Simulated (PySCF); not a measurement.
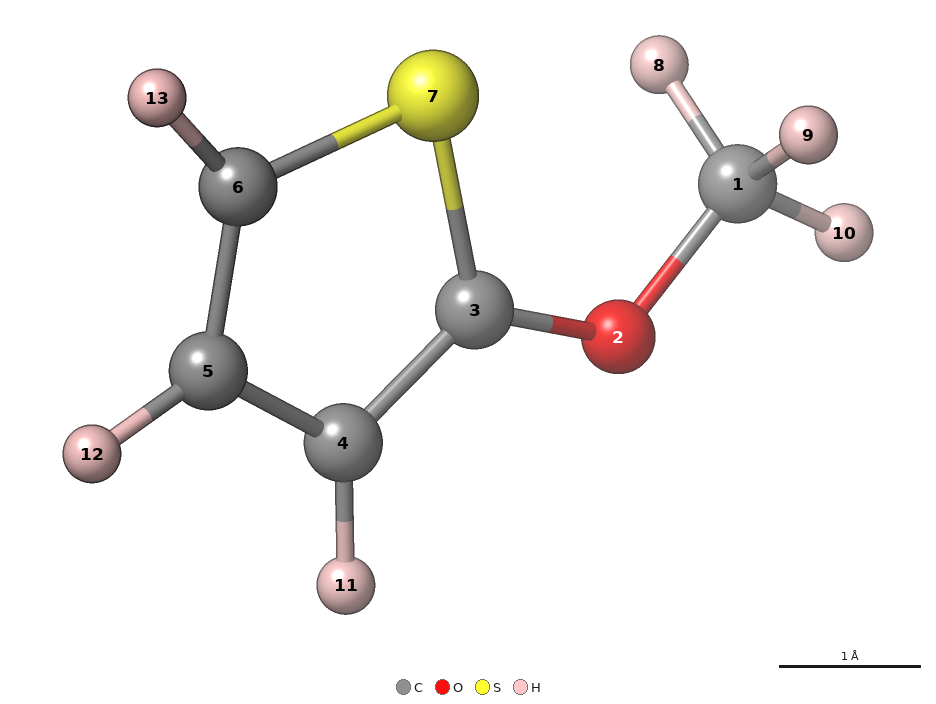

Orthographic view. Depth is shown by fading: the farther an atom, the more it takes the colour of the background. The computed structure is the end point of a PBE0-D3(BJ)/def2-SVP optimisation. No frequency run is at hand to confirm it as a minimum.

Give the geometry as a Z-matrix, atoms in numerical order, with these reference atoms: 2 to 1; 3 to 2, 1; 4 to 3, 2, 1; 5 to 4, 3, 2; 6 to 5, 4, 3; 7 to 6, 5, 4; 8 to 1, 2, 3; 9 to 1, 8, 2; 10 to 1, 8, 9; 11 to 4, 3, 2; 12 to 5, 6, 7; 13 to 6, 5, 12.

```
C  
O    1   1.403
C    2   1.337   1   117.9
C    3   1.372   2   125.4   1   178.8
C    4   1.423   3   111.9   2   179.8
C    5   1.367   4   113.6   3     0.0
S    6   1.726   5   111.5   4     0.0
H    1   1.105   2   111.3   3   -59.9
H    1   1.105   8   108.8   2  -123.0
H    1   1.097   8   109.2   9  -119.0
H    4   1.089   3   122.4   2    -0.2
H    5   1.091   6   122.9   7  -179.9
H    6   1.088   5   128.9  12     0.0
```

Time and hardware: the PBE0-D3(BJ)/def2-SVP geometry optimisation behind this (13 atoms in its input) took 20 s of wall time on one thread (processor not recorded).
